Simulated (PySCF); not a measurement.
C4H12As (tetramethylarsonium) (charge +1)

Input file:

```
{"job": {"kind": "nmr", "xc": "PBE", "basis": "pcSseg-1", "pop": false}, "charge": 1, "multiplicity": 1}
C      1.153971    -0.051222     1.547742
As    -0.001847     0.002785    -0.002325
C      0.309930     1.641415    -0.981729
C     -1.848970    -0.066740     0.567316
C      0.378285    -1.512396    -1.142794
H      0.986011    -0.976591     2.103199
H      0.940434     0.799815     2.198200
H      2.198946    -0.007662     1.232778
H      0.101881     2.501323    -0.341196
H      1.350629     1.683407    -1.310592
H     -0.342947     1.681022    -1.856429
H     -2.071148     0.790012     1.207225
H     -2.506560    -0.041923    -0.304465
H     -2.029903    -0.987321     1.126588
H     -0.277268    -1.492640    -2.016190
H      0.212585    -2.440766    -0.591718
H      1.417980    -1.474398    -1.475251
```

Run with:

```sh
OMP_NUM_THREADS=1 python ens_run.py task.json out
```

Geometry: GFN2-xTB.

Theory: PBE/pcSseg-1, SCF density, gas phase, non-relativistic (PySCF).

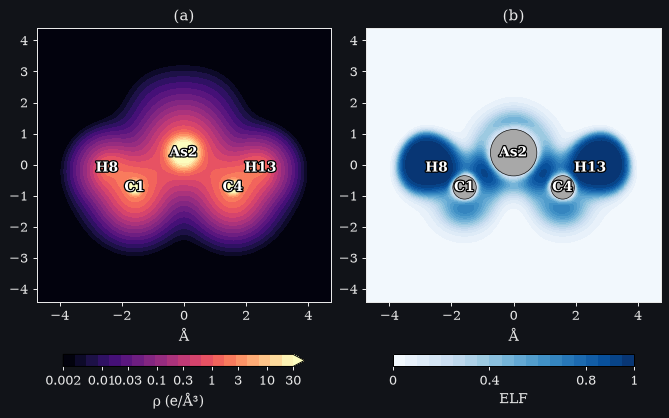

Figure 1. (a) electron density; (b) electron localisation function on the plane of atoms C1, As2 and C4. Grey discs cover the atomic cores in the ELF map.

Question: Interpret the plot.

Answer:
- Atoms in the plane: C, As and H.
- C–As (1.93 Å): the density is about 0.99 e/Å³ at the midpoint; the ELF peaks at about 0.90 between the atoms; a covalent bond.
- C–H (1.09 Å): the density is about 2 e/Å³ at the midpoint; the ELF climbs to about 1 towards the hydrogen, as it does in any bond to H: an ordinary covalent bond to hydrogen.

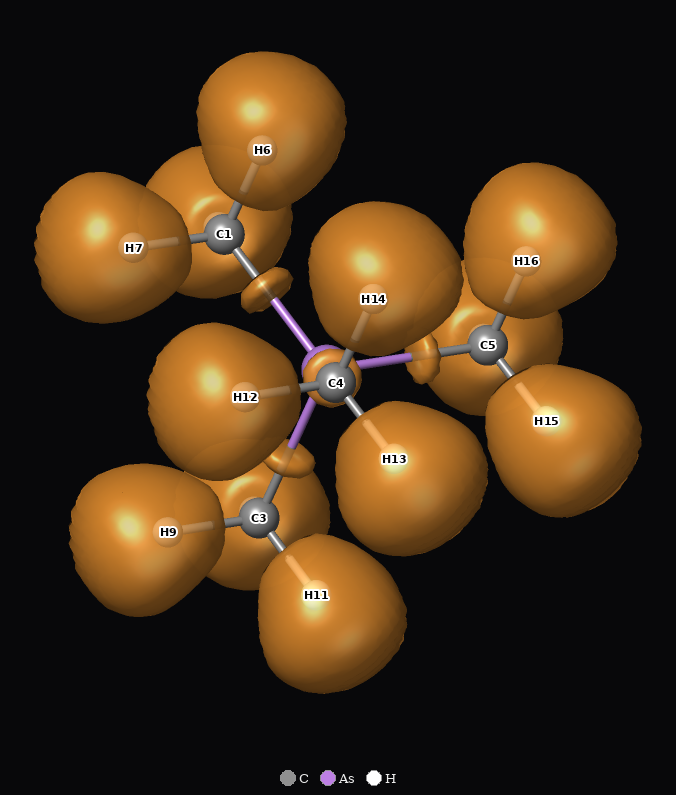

Figure 2. Isosurface of the ELF at 0.85 (orange), seen at an oblique angle. Core shells and regions of very low density are left out.

Question: Identify the bonds, lone pairs and shells in this picture.

Answer: The ELF exceeds this value in four regions between bonded As–C atoms (shared pairs) and twelve regions around hydrogen nuclei.

Timing: the PBE/pcSseg-1 NMR shielding run behind this (17 atoms in its input) took 30 s of wall time on one thread of Arm Neoverse V2, with a peak memory of 0.65 GiB. The host was shared with other jobs, which can slow a run.
